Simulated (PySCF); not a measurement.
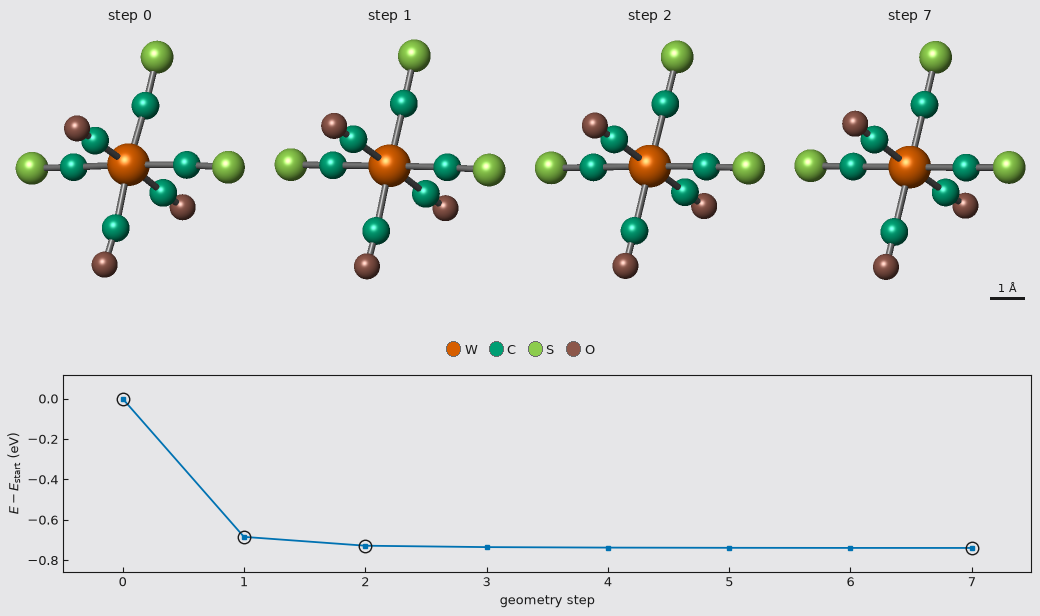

Frames of a relaxation of WC$_{6}$S$_{3}$O$_{3}$, marked on the history of the run. A ball-and-stick model, seen at a tilt.

The start comes from GFN2-xTB. Its atoms were then displaced at random by about 0.03 Å.

Theory: PBE0-D3(BJ)/def2-SVP geometry optimisation, gas phase (PySCF). 

What happens along the run?

Answer. The largest move after the best rigid fit is that of an O atom, 0.15 Å. Largest moves by element: O 0.15 Å, C 0.13 Å, S 0.09 Å, W 0.09 Å. Some distances before and after: C–W 1.931 → 2.082 Å, C–W 2.032 → 2.114 Å, C–W 1.962 → 2.026 Å, C–O 1.194 → 1.140 Å. Bond angles that change, for instance: C–W–C 174.5° → 179.9°, W–C–O 174.8° → 179.9°, C–W–C 85.9° → 90.9°. The energy falls by 0.739 eV in 7 geometry steps. Cost: 7.2 min on 1 thread of Arm Neoverse V1, on a shared host. From step 0 to 1: an O atom moves most (0.14 Å), energy −0.684 eV. From step 1 to 2: S atoms move most (0.10 Å), energy −0.044 eV. From step 2 to 7: an O atom moves most (0.07 Å), energy −0.011 eV.

| step | E − E(0), eV |
| --- | --- |
| 0 | 0.0000 |
| 1 | -0.6841 |
| 2 | -0.7280 |
| 3 | -0.7349 |
| 4 | -0.7373 |
| 5 | -0.7384 |
| 6 | -0.7389 |
| 7 | -0.7390 |
